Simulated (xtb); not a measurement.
# GFN2-xTB run of SiH4SO3 (SMILES O[Si](O)(O)S)

Aim: a structure relaxation of SiH4SO3. 

Program for the calculation: xtb 6.7.1 later snapshot.

7 further runs of the same task are left out: 7 set aside as unsound or not needed.

## 1. The structure to begin with

The species is SiH4SO3 (9 atoms), meant as a singlet with charge 0. As SMILES, `O[Si](O)(O)S`. Geometry: relaxed at PBE0-D4/def2-TZVP. This is one conformer, not always the lowest. The run starts from this shape.

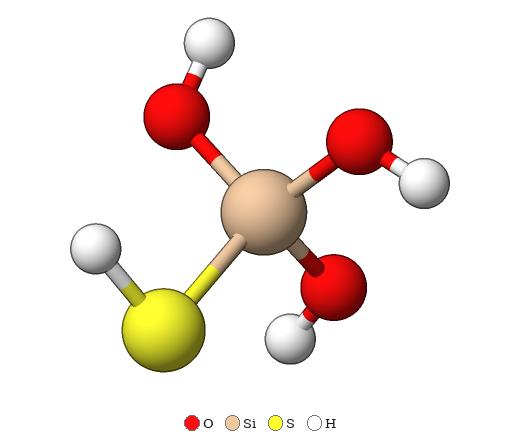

Viewed from a chosen angle; oxygen red, silicon light orange, sulfur yellow, hydrogen white.

## 2. A geometry optimisation at GFN2-xTB

File mol.coord:

```
$coord
     -2.144650178838      1.892182768588     -0.944863062313  o
     -0.051778495815     -0.180468844902     -0.049510824465  si
      1.749508446179     -0.681057295315     -2.498595881980  o
     -1.170496361593     -2.933799808482      0.788771684419  o
      1.774452831024      1.315627327964      3.195715849355  s
     -2.599129311810      1.854955163933     -2.700229659478  h
      2.947027891354     -2.035424008834     -2.390314575039  h
     -2.175641687282     -2.998617414556      2.294505460521  h
      1.837947628811      3.678918819421      2.272206692250  h
$end
```

Launch:

```
$ xtb mol.coord --gfn 2 --opt vtight > mol.out
```

Log:

```text
* xtb version 6.7.1
[...]
          :  # basis functions                  36          :
[...]
          :  # electrons                        32          :
[...]
          :  Hamiltonian                  GFN2-xTB          :
[...]
          :  net charge                          0          :
          :  unpaired electrons                  0          :
[...]
   *** convergence criteria satisfied after 11 iterations ***
[...]
   *** GEOMETRY OPTIMIZATION CONVERGED AFTER 15 ITERATIONS ***
[...]
   *** convergence criteria satisfied after 3 iterations ***
[...]
         ::                     SUMMARY                     ::
         :::::::::::::::::::::::::::::::::::::::::::::::::::::
         :: total energy             -19.376374197759 Eh    ::
         :: gradient norm              0.000085930382 Eh/a0 ::
         :: HOMO-LUMO gap              5.536244685345 eV    ::
         ::.................................................::
         :: SCC energy               -19.490944263689 Eh    ::
         :: -> isotropic ES            0.096038753842 Eh    ::
         :: -> anisotropic ES         -0.003778017236 Eh    ::
         :: -> anisotropic XC          0.000506196573 Eh    ::
         :: -> dispersion             -0.005717678960 Eh    ::
         :: repulsion energy           0.114570065930 Eh    ::
         :: add. restraining           0.000000000000 Eh    ::
         :: total charge               0.000000000000 e     ::
         :::::::::::::::::::::::::::::::::::::::::::::::::::::
[...]
        16        2.0000           -0.3708267             -10.0907 (HOMO)
        17                         -0.1673735              -4.5545 (LUMO)
[...]
     #   Z          covCN         q      C6AA      α(0)
     1   8          1.576    -0.465    22.207     6.359
     2  14          3.199     0.667   133.985    24.336
     3   8          1.576    -0.464    22.184     6.356
     4   8          1.576    -0.470    22.315     6.374
     5  16          1.799    -0.390   158.236    21.173
     6   1          0.811     0.317     0.670     1.285
     7   1          0.811     0.321     0.659     1.275
     8   1          0.810     0.320     0.664     1.279
     9   1          0.923     0.164     1.301     1.784
[...]
molecular dipole:
                 x           y           z       tot (Debye)
 q only:       -0.296      -0.281      -0.576
   full:       -0.462      -0.347      -0.855       2.625
molecular quadrupole (traceless):
[...]
          | TOTAL ENERGY              -19.376374197759 Eh   |
          | GRADIENT NORM               0.000085930382 Eh/α |
          | HOMO-LUMO GAP               5.536244685345 eV   |
           -------------------------------------------------
[...]
```

Standard error:

```text
normal termination of xtb
```

Wall time 0.14 s (1 thread of Arm Neoverse N1, shared host).

Step by step:

| step | energy from the first frame kept (eV) |
| --- | --- |
| 0 | 0.0000 |
| 1 | -0.0131 |
| 2 | -0.0255 |
| 3 | -0.0288 |
| 4 | -0.0304 |
| 5 | -0.0313 |
| 6 | -0.0314 |
| 7 | -0.0314 |
| 8 | -0.0314 |
| 9 | -0.0315 |
| 10 | -0.0315 |
| 11 | -0.0315 |
| 12 | -0.0315 |
| 13 | -0.0315 |
| 14 | -0.0315 |

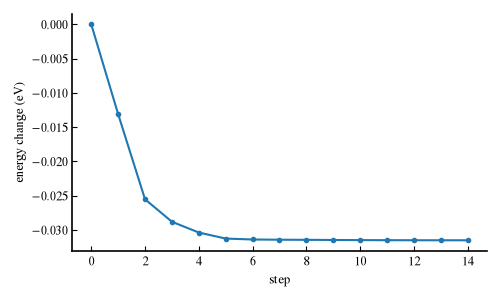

Energy along the run.

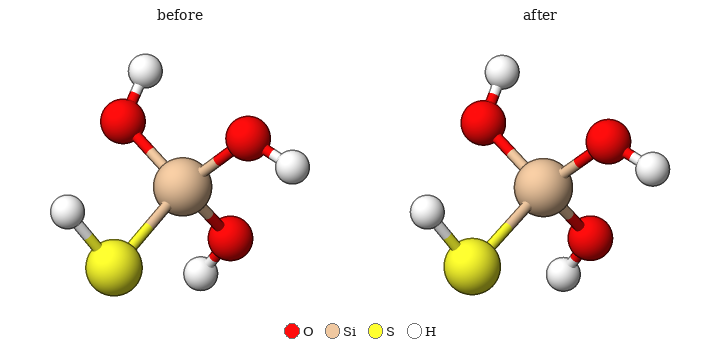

Before and after, at one scale.

After the run. Bond lengths: O1–Si2 1.617 Å, Si2–O3 1.619 Å, Si2–O4 1.622 Å, Si2–S5 2.145 Å, O1–H6 0.954 Å, O3–H7 0.953 Å, O4–H8 0.953 Å, S5–H9 1.321 Å. Angles: O1–Si2–O3 107.3°, O1–Si2–O4 115.7°, O1–Si2–S5 105.1°, O3–Si2–O4 106.9°, O3–Si2–S5 114.1°, O4–Si2–S5 108.1°, Si2–O1–H6 119.6°, Si2–O3–H7 119.7°, Si2–O4–H8 120.6°, Si2–S5–H9 95.9°.

## 3. Summary of results

Level: GFN2-xTB.

| quantity | value |
| --- | --- |
| total energy at the end | -19.37637 Eh |
| dipole moment | 2.62 D |
| HOMO energy | -10.09 eV |
| LUMO energy | -4.55 eV |
| HOMO–LUMO gap | 5.54 eV |
| dispersion energy | -15.01 kJ/mol |
| mean polarisability (D4 model) | 70.2 bohr³ |

What this shows: At the final geometry: Bond lengths: O1–Si2 1.617 Å, Si2–O3 1.619 Å, Si2–O4 1.622 Å, Si2–S5 2.145 Å, O1–H6 0.954 Å, O3–H7 0.953 Å, O4–H8 0.953 Å, S5–H9 1.321 Å. Angles: O1–Si2–O3 107.3°, O1–Si2–O4 115.7°, O1–Si2–S5 105.1°, O3–Si2–O4 106.9°, O3–Si2–S5 114.1°, O4–Si2–S5 108.1°, Si2–O1–H6 119.6°, Si2–O3–H7 119.7°, Si2–O4–H8 120.6°, Si2–S5–H9 95.9°. The optimisation took 15 steps and changed the energy by -0.032 eV.
